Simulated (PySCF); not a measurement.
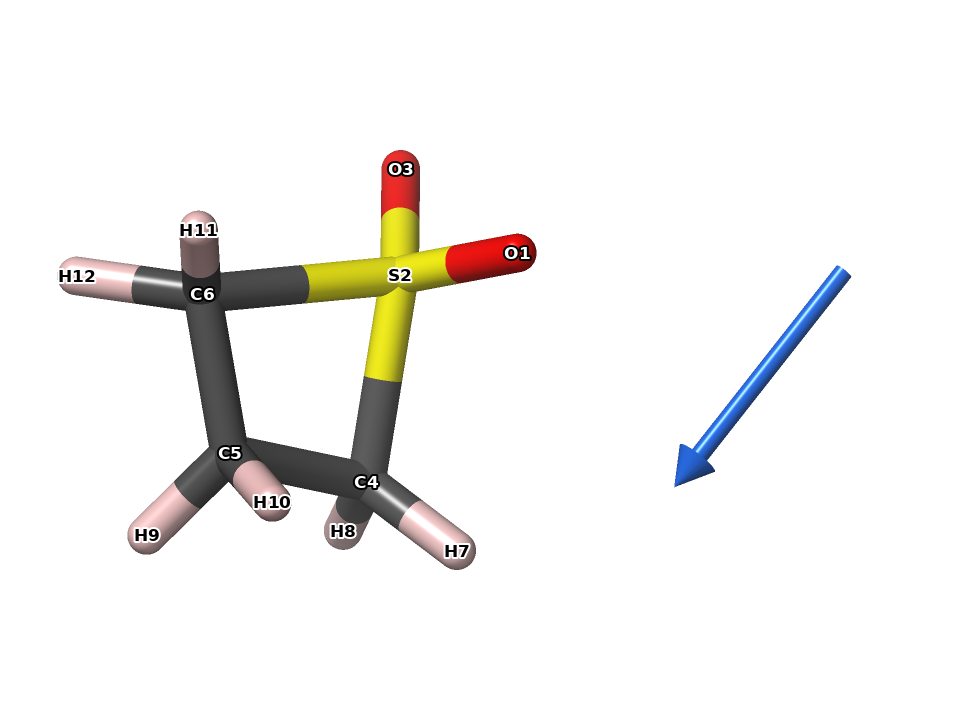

The arrow beside the molecule shows the direction of the dipole moment, from the negative to the positive end (its length means nothing). Geometry: a frame of a GFN2-xTB molecular-dynamics simulation, not a minimum. Level of theory: PBE0/pcSseg-1, gas phase (PySCF 2.14.0).

Question: How large is the dipole moment?

Answer: 5.09 D; it points from the side of O3 to the side of H9 (the outermost atoms at the two ends).

Cost: the PBE0/pcSseg-1 NMR shielding run behind this (12 atoms in its input) took 35 s (wall time) on one thread (processor not recorded).
